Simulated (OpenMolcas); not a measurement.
# Pm³⁺ with 2 ligands (chloride): CASSCF levels and susceptibility

Aim: the ligand-field states of Pm³⁺ in this surrounding, its lowest levels with spin-orbit coupling and its magnetic susceptibility.

Method: state-averaged CASSCF, spin-orbit coupling by RASSI with atomic mean-field integrals. Code: OpenMolcas 26.06.

**1. The system**

```
Species                           : Pm³⁺ (promethium, Z = 61, 58 electrons)
Basis                             : ANO-RCC-VDZP [7s6p4d2f1g], 104 functions with the ligands
Scalar Hamiltonian                : DKH2, point nucleus
Inactive shells                   : 1s 2s 2p 3s 3p 3d 4s 4p 4d 5s 5p of the metal, and all ligand shells
Active space                      : 4 electrons in 7 orbitals (4f)
Some configurations of this space : 4f4
Orbitals                          : optimised for the highest spin of each parity, averaged over all roots
```

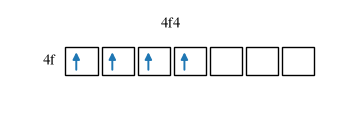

Outer shells as boxes.

Pm³⁺ is taken with 2 ligands (chloride) in linear coordination (D∞h) at 2.47 Å. Ligand basis ANO-RCC-VDZP. The distances are assumed, not relaxed.

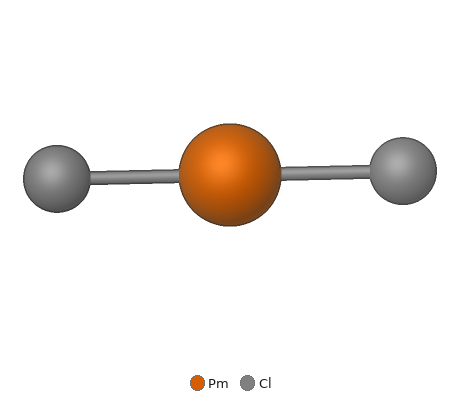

The cluster treated with basis functions (promethium orange, chlorine grey).

```xyz
3

Pm    0.0000    0.0000    0.0000
Cl    0.0000    0.0000    2.4700
Cl    0.0000    0.0000   -2.4700
```

Each step is its own input file, run in one work folder so that later steps find the files of earlier ones. Labels, J, g values, rates, χT and fits are worked out afterwards by a script from the matrices that RASSI stores.

**2. Basis and integrals**

Input file a.inp:

```
&GATEWAY
Coord
3

Pm 0.0 0.0 0.0
Cl 0.000000 0.000000 2.470000
Cl 0.000000 0.000000 -2.470000
Basis=Pm.ANO-RCC-VDZP,Cl.ANO-RCC-VDZP
Group=XYZ
NoMove
AngMom=0.0 0.0 0.0
AMFI
RICD
&SEWARD
```

Started as:

```
$ OMP_NUM_THREADS=1 MOLCAS_MEM=2457 MOLCAS_PROJECT=a pymolcas a.inp > a.log
```

Standard output:

```text
Basis set label: PM.ANO-RCC...7S6P4D2F1G.

      Electronic valence basis set:
      ------------------
      Associated Effective Charge  61.000000 au
      Associated Actual Charge     61.000000 au
      Nuclear Model: Point charge

      Shell  nPrim  nBasis  Cartesian Spherical Contaminant
         s      25       7        X
         p      22       6        X
         d      15       4                 X
         f      11       2                 X
         g       4       1                 X
                  Relativistic Douglas-Kroll-Hess integrals:
                    - DKH order of Hamiltonian: 2
                    - DKH order of Properties : 0
                  Atomic mean-field integrals
```

**3. CASSCF: quintets of even parity, 35 roots**

Input file a.inp:

```
&RASSCF
FileOrb=start.orb
Symmetry=1
Spin=5
nActEl=4 0 0
Inactive=24 21
Ras2=0 7
CIRoot=35 35 1
SDav=35
CIMx=300
Iter=150 100
PrWF=0.3
OrbListing=Nothing
MaxOrb=0
LevShft=1.0
>>> COPY $Project.JobIph JOB001
```

Started as:

```
$ OMP_NUM_THREADS=1 MOLCAS_MEM=2457 MOLCAS_PROJECT=a pymolcas a.inp > a.log
```

start.orb holds start orbitals that the driver prepared beforehand, or those of the step before.

Standard output:

```text
Wave function specifications:
      -----------------------------

      Number of closed shell electrons          90
      Number of electrons in active shells       4
      Max number of holes in RAS1 space          0
      Max nr of electrons in RAS3 space          0
      Number of inactive orbitals               45
      Number of active orbitals                  7
      Number of secondary orbitals              52
      Spin quantum number                      2.0
      State symmetry                             1
Orbital specifications:
      -----------------------

      Symmetry species                           1   2
                                                ag  au
      Frozen orbitals                            0   0
      Inactive orbitals                         24  21
      Active orbitals                            0   7
      RAS1 orbitals                              0   0
      RAS2 orbitals                              0   7
      RAS3 orbitals                              0   0
      Secondary orbitals                        30  22
      Deleted orbitals                           0   0
      Number of basis functions                 54  50
      Number of CSFs                            35
      Number of root(s) required                35
      Iter CI   SX   CI       RASSCF       Energy    max ROT     max BLB   max BLB  Level Ln srch  Step   QN
          iter iter root      energy       change     param      element    value   shift minimum  type update
 Nr of preliminary CI iterations:   1
      Total energies have been shifted. Add               -10000.00 au
        1   1    9    0  -933.50841072    0.00E+00   7.41E-02   12  41 2 -2.87E-01*  1.14   0.00    SX    NO
        2   1   10    0  -933.82502602   -3.17E-01*  6.72E-02   24  27 1  1.94E-01*  0.78   0.00    SX    NO
        3   1    9    0  -933.91196915   -8.69E-02* -3.89E-02   24  27 1  1.17E-01*  0.82   0.00    SX    NO
        4   1    9    0  -933.93703459   -2.51E-02* -2.23E-02   24  27 1  6.86E-02*  0.85   0.00    SX    NO
        5   1    9    0  -933.94642684   -9.39E-03* -2.95E-02   24  27 1  4.16E-02*  0.86   2.50    LS   YES
        6   1    9    0  -933.95236612   -5.94E-03*  1.14E-02   24  45 1  1.56E-02*  0.87   1.26    QN   YES
        7   1    8    0  -933.95351095   -1.14E-03* -6.78E-03   24  39 1 -1.19E-02*  0.88   1.55    QN   YES
        8   1    8    0  -933.95391866   -4.08E-04* -4.47E-03   24  39 1 -7.18E-03*  0.87   1.33    QN   YES
        9   1    8    0  -933.95400873   -9.01E-05*  3.16E-03   24  39 1 -3.73E-03*  0.87   1.50    QN   YES
       10   1    7    0  -933.95403880   -3.01E-05* -1.24E-03   24  39 1 -1.30E-03*  0.87   1.34    QN   YES
       11   1    7    0  -933.95404500   -6.20E-06* -4.22E-04   24  45 1 -6.13E-04*  0.87   1.36    QN   YES
       12   1    6    0  -933.95404633   -1.32E-06*  1.59E-04   24  45 1 -2.76E-04*  0.87   1.33    QN   YES
       13   1    6    0  -933.95404660   -2.76E-07* -9.40E-05   21  38 2 -1.47E-04*  0.87   1.37    QN   YES
       14   1    5    0  -933.95404667   -6.44E-08* -4.82E-05   21  38 2 -5.94E-05   0.87   1.37    QN   YES
       15   1    5    0  -933.95404668   -1.59E-08* -2.17E-05   15  42 2 -3.06E-05   0.87   1.40    QN   YES
       16   1    5    0  -933.95404669   -4.41E-09   1.29E-05   24  27 1  1.92E-05   0.87   1.40    QN   YES
      Convergence after 16 iterations
       17   1    5    0  -933.95404669   -1.28E-09   1.29E-05   24  27 1  1.03E-05   0.87   1.40    QN   YES
      Natural orbitals and occupation numbers for root  1
      sym 2:   0.840153   0.318438   0.840153   0.191163   0.745828   0.318438   0.745828
      Natural orbitals and occupation numbers for root  2
      sym 2:   0.967036   0.417539   0.424169   0.202781   0.797219   0.575831   0.615425
      Natural orbitals and occupation numbers for root  3
      sym 2:   0.424169   0.575831   0.967036   0.202781   0.615425   0.417539   0.797219
::    RASSCF root number  1 Total energy: -10934.02447179
::    RASSCF root number  2 Total energy: -10934.02395687
::    RASSCF root number  3 Total energy: -10934.02395687
::    RASSCF root number  4 Total energy: -10934.02345446
::    RASSCF root number  5 Total energy: -10934.02345446
::    RASSCF root number  6 Total energy: -10934.02294564
::    RASSCF root number  7 Total energy: -10934.02294564
::    RASSCF root number  8 Total energy: -10934.02283268
::    RASSCF root number  9 Total energy: -10934.02283268
::    RASSCF root number 10 Total energy: -10934.02223178
::    RASSCF root number 11 Total energy: -10934.02223178
::    RASSCF root number 12 Total energy: -10934.01855633
::    RASSCF root number 13 Total energy: -10934.01855633
::    RASSCF root number 14 Total energy: -10933.95737164
::    RASSCF root number 15 Total energy: -10933.95737164
::    RASSCF root number 16 Total energy: -10933.95593894
::    RASSCF root number 17 Total energy: -10933.95593894
::    RASSCF root number 18 Total energy: -10933.95444888
::    RASSCF root number 19 Total energy: -10933.95318449
::    RASSCF root number 20 Total energy: -10933.95318449
::    RASSCF root number 21 Total energy: -10933.95034298
::    RASSCF root number 22 Total energy: -10933.91666117
::    RASSCF root number 23 Total energy: -10933.91641485
::    RASSCF root number 24 Total energy: -10933.91641485
::    RASSCF root number 25 Total energy: -10933.91527414
::    RASSCF root number 26 Total energy: -10933.91527414
::    RASSCF root number 27 Total energy: -10933.91279018
::    RASSCF root number 28 Total energy: -10933.91279018
::    RASSCF root number 29 Total energy: -10933.91261464
::    RASSCF root number 30 Total energy: -10933.91261464
```

**4. CASSCF: triplets of even parity, 162 roots**

Input file a.inp:

```
&RASSCF
FileOrb=start.orb
Symmetry=1
Spin=3
nActEl=4 0 0
Inactive=24 21
Ras2=0 7
CIRoot=162 162 1
SDav=210
CIMx=300
Iter=150 100
PrWF=0.3
OrbListing=Nothing
MaxOrb=0
CIOnly
LevShft=1.0
>>> COPY $Project.JobIph JOB002
```

Started as:

```
$ OMP_NUM_THREADS=1 MOLCAS_MEM=2457 MOLCAS_PROJECT=a pymolcas a.inp > a.log
```

Standard output:

```text
Wave function specifications:
      -----------------------------

      Number of closed shell electrons          90
      Number of electrons in active shells       4
      Max number of holes in RAS1 space          0
      Max nr of electrons in RAS3 space          0
      Number of inactive orbitals               45
      Number of active orbitals                  7
      Number of secondary orbitals              52
      Spin quantum number                      1.0
      State symmetry                             1
Orbital specifications:
      -----------------------

      Symmetry species                           1   2
                                                ag  au
      Frozen orbitals                            0   0
      Inactive orbitals                         24  21
      Active orbitals                            0   7
      RAS1 orbitals                              0   0
      RAS2 orbitals                              0   7
      RAS3 orbitals                              0   0
      Secondary orbitals                        30  22
      Deleted orbitals                           0   0
      Number of basis functions                 54  50
      Number of CSFs                           210
      Number of root(s) required               162
      Iter CI   SX   CI       RASSCF       Energy    max ROT     max BLB   max BLB  Level Ln srch  Step   QN
          iter iter root      energy       change     param      element    value   shift minimum  type update
 Nr of preliminary CI iterations:   1
        1   1    0    0-10933.86130101    0.00E+00   0.00E+00   25  32 2 -6.88E-03*  0.00   0.00    SX    NO
      Natural orbitals and occupation numbers for root  1
      sym 2:   0.599639   0.584435   0.532530   0.566793   0.532530   0.584435   0.599639
      Natural orbitals and occupation numbers for root  2
      sym 2:   0.599639   0.584435   0.532530   0.566793   0.532530   0.584435   0.599639
      Natural orbitals and occupation numbers for root  3
      sym 2:   0.615301   0.547061   0.614730   0.445818   0.614730   0.547061   0.615301
::    RASSCF root number  1 Total energy: -10933.94236394
::    RASSCF root number  2 Total energy: -10933.94236394
::    RASSCF root number  3 Total energy: -10933.94206879
::    RASSCF root number  4 Total energy: -10933.94206879
::    RASSCF root number  5 Total energy: -10933.94156120
::    RASSCF root number  6 Total energy: -10933.94156120
::    RASSCF root number  7 Total energy: -10933.94084663
::    RASSCF root number  8 Total energy: -10933.94084663
::    RASSCF root number  9 Total energy: -10933.94075054
::    RASSCF root number 10 Total energy: -10933.94064719
::    RASSCF root number 11 Total energy: -10933.94064719
::    RASSCF root number 12 Total energy: -10933.94048549
::    RASSCF root number 13 Total energy: -10933.94048549
::    RASSCF root number 14 Total energy: -10933.94047417
::    RASSCF root number 15 Total energy: -10933.94047417
::    RASSCF root number 16 Total energy: -10933.92011488
::    RASSCF root number 17 Total energy: -10933.92002314
::    RASSCF root number 18 Total energy: -10933.92002314
::    RASSCF root number 19 Total energy: -10933.91985555
::    RASSCF root number 20 Total energy: -10933.91985555
::    RASSCF root number 21 Total energy: -10933.91984340
::    RASSCF root number 22 Total energy: -10933.91984340
::    RASSCF root number 23 Total energy: -10933.91873771
::    RASSCF root number 24 Total energy: -10933.91873771
::    RASSCF root number 25 Total energy: -10933.91387337
::    RASSCF root number 26 Total energy: -10933.91387337
::    RASSCF root number 27 Total energy: -10933.91362924
::    RASSCF root number 28 Total energy: -10933.91362924
::    RASSCF root number 29 Total energy: -10933.91246559
::    RASSCF root number 30 Total energy: -10933.91166943
```

CIOnly: the orbitals of an earlier block are kept, and only the CI is solved.

**5. Reference wave functions, singlets of even parity, 162 roots**

Input file a.inp:

```
&RASSCF
FileOrb=start.orb
Symmetry=1
Spin=1
nActEl=4 0 0
Inactive=24 21
Ras2=0 7
CIRoot=162 162 1
SDav=196
CIMx=300
Iter=150 100
PrWF=0.3
OrbListing=Nothing
MaxOrb=0
CIOnly
LevShft=1.0
>>> COPY $Project.JobIph JOB003
```

Started as:

```
$ OMP_NUM_THREADS=1 MOLCAS_MEM=2457 MOLCAS_PROJECT=a pymolcas a.inp > a.log
```

Standard output:

```text
Wave function specifications:
      -----------------------------

      Number of closed shell electrons          90
      Number of electrons in active shells       4
      Max number of holes in RAS1 space          0
      Max nr of electrons in RAS3 space          0
      Number of inactive orbitals               45
      Number of active orbitals                  7
      Number of secondary orbitals              52
      Spin quantum number                      0.0
      State symmetry                             1
Orbital specifications:
      -----------------------

      Symmetry species                           1   2
                                                ag  au
      Frozen orbitals                            0   0
      Inactive orbitals                         24  21
      Active orbitals                            0   7
      RAS1 orbitals                              0   0
      RAS2 orbitals                              0   7
      RAS3 orbitals                              0   0
      Secondary orbitals                        30  22
      Deleted orbitals                           0   0
      Number of basis functions                 54  50
      Number of CSFs                           196
      Number of root(s) required               162
      Iter CI   SX   CI       RASSCF       Energy    max ROT     max BLB   max BLB  Level Ln srch  Step   QN
          iter iter root      energy       change     param      element    value   shift minimum  type update
 Nr of preliminary CI iterations:   1
        1   1    0    0-10933.79249266    0.00E+00   0.00E+00   25  32 2 -1.19E-02*  0.00   0.00    SX    NO
      Natural orbitals and occupation numbers for root  1
      sym 2:   0.777883   0.513164   0.640023   0.137860   0.640023   0.513164   0.777883
      Natural orbitals and occupation numbers for root  2
      sym 2:   0.777883   0.513164   0.640023   0.137860   0.640023   0.513164   0.777883
      Natural orbitals and occupation numbers for root  3
      sym 2:   0.680564   0.696398   0.181564   0.882947   0.181564   0.696398   0.680564
::    RASSCF root number  1 Total energy: -10933.89690377
::    RASSCF root number  2 Total energy: -10933.89690377
::    RASSCF root number  3 Total energy: -10933.89322544
::    RASSCF root number  4 Total energy: -10933.89322544
::    RASSCF root number  5 Total energy: -10933.89242332
::    RASSCF root number  6 Total energy: -10933.89242332
::    RASSCF root number  7 Total energy: -10933.89199386
::    RASSCF root number  8 Total energy: -10933.89199386
::    RASSCF root number  9 Total energy: -10933.89123495
::    RASSCF root number 10 Total energy: -10933.89123495
::    RASSCF root number 11 Total energy: -10933.89005080
::    RASSCF root number 12 Total energy: -10933.89005080
::    RASSCF root number 13 Total energy: -10933.88876043
::    RASSCF root number 14 Total energy: -10933.88876043
::    RASSCF root number 15 Total energy: -10933.88781373
::    RASSCF root number 16 Total energy: -10933.88781373
::    RASSCF root number 17 Total energy: -10933.88746155
::    RASSCF root number 18 Total energy: -10933.87864203
::    RASSCF root number 19 Total energy: -10933.87704427
::    RASSCF root number 20 Total energy: -10933.87704427
::    RASSCF root number 21 Total energy: -10933.87559309
::    RASSCF root number 22 Total energy: -10933.87559309
::    RASSCF root number 23 Total energy: -10933.86739208
::    RASSCF root number 24 Total energy: -10933.86739208
::    RASSCF root number 25 Total energy: -10933.86666173
::    RASSCF root number 26 Total energy: -10933.86666173
::    RASSCF root number 27 Total energy: -10933.86569866
::    RASSCF root number 28 Total energy: -10933.86569866
::    RASSCF root number 29 Total energy: -10933.86536104
::    RASSCF root number 30 Total energy: -10933.86034655
```

CIOnly: the orbitals of an earlier block are kept, and only the CI is solved.

(Continued in part 2 of 2.)

The OpenMolcas run behind this (3 atoms in its input) took 66 s of wall time on one thread of Arm Neoverse V2. The host was shared with other jobs, which can slow a run.
